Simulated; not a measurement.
This input was run:

```
crystal:
  lattice:
    - [3.7595588182, 0.0, 0.0]
    - [0.0, 3.7595588182, 3.7595588182]
    - [0.0, 0.0, 7.5191176364]
  atoms:
    - { symbol: Eu, position: [0.0, 0.0, 0.0], spin: 7.0 }
    - { symbol: Mn, position: [0.5, 0.5, 0.0], spin: 3.5 }
    - { symbol: Eu, position: [0.0, 0.0, 0.5], spin: -7.0 }
    - { symbol: Mn, position: [0.5, 0.5, 0.5], spin: -3.5 }
basis:
  ecutwfc: 420
  ecutrho_ratio: 4
kpoints:
  mp_grid: { grid: [4, 4, 4] }
hamiltonian:
  xc: pbe
  hubbard: { sites: [{ species: Eu, l: f, u_eff: 6.0 }] }
scf:
  occupations: { method: gaussian, width: 0.05 }
output:
  forces: true
  stress: true
  eigenvalues: true
  populations: true
  hubbard: { sites: [{ species: Eu, l: f }] }
magnetization:
  spin_polarized: true
```

Run as:
```bash
dft run input.yaml --threads 2 --pin off --max-ram 2662MiB --backend cpu --events-out ev --progress --plain --runs-dir out
```

How will the Eu f shell be filled?

Counting eigenvalues over 0.6 as filled, Eu (atom A) has 7 filled f states (f⁷), 7 up and 0 down; the eigenvalues sum to 7.0; Eu (atom B) has 7 filled f states (f⁷), 0 up and 7 down; the eigenvalues sum to 7.0.

The run may have settled in a state above the lowest, so this need not be the ground state. The structure was built from a prototype or by substitution, so it need not be a known phase. The k mesh is coarse for this system. Spin-orbit coupling is left out, which matters for Eu.

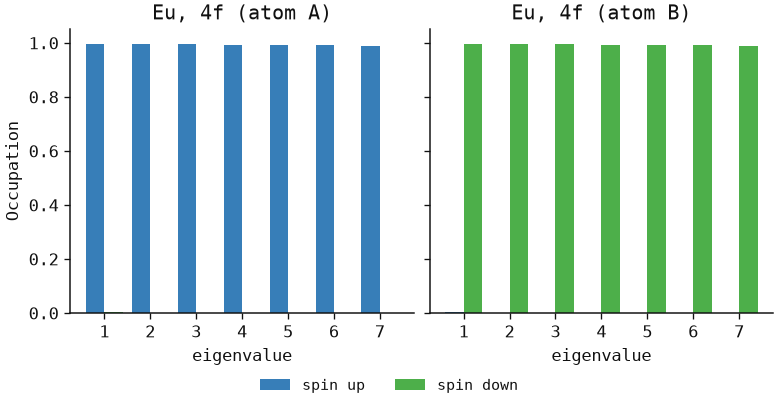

Eigenvalues of the local occupation matrix of the f shell, one panel for each unlike atom (Löwdin-orthogonalised atomic projectors).

The PBE+U single point behind this (4 atoms in its input) took 32 s on 2 threads of Arm Neoverse V2, with a peak memory of 0.61 GiB. The host was shared with other jobs. The program was a development build.
